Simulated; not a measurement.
# Match the bands to the compounds

PdS₂ and PtS₂ in single layers of one structure, both from a PBE calculation by the program. They differ in one element alone, Pd and Pt, which stand in one column of the periodic table. Each panel has its zero at its own valence-band top.

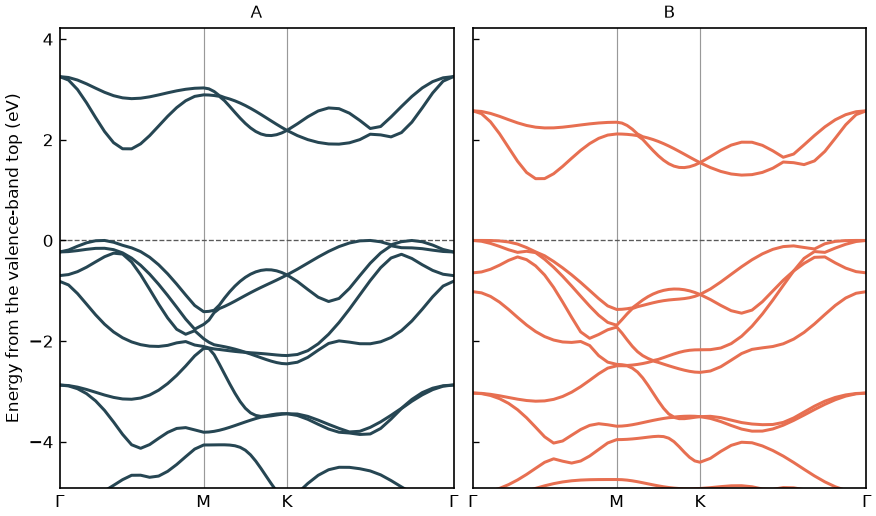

**Which panel shows which compound? The gap rises down the column in these runs.**

A is PtS₂ and B is PdS₂.

| compound | a (Å) | gap on the path (eV) | kind | valence top | conduction bottom |
| --- | --- | --- | --- | --- | --- |
| PdS₂ | 3.51 | 1.23 | indirect | Γ | between Γ and M (about 44 % of the way from Γ) |
| PtS₂ | 3.54 | 1.82 | indirect | between K and Γ (about 50 % of the way from K) | between M and Γ (about 50 % of the way from M) |

Both gaps are indirect on this path. Spin–orbit coupling is left out, which matters most for the heaviest of them.

What the underlying runs cost (SCF, bands and DOS, PBE-D3(BJ), 3 atoms, k-mesh 18×18×1, cutoff 420 eV), on shared hosts:

| formula | hardware | wall time |
| --- | --- | --- |
| PdS2 | 2 threads of Intel Xeon at 2.70GHz | 15 s |
| PtS2 | 2 threads of Arm Neoverse V2 | 12 s |
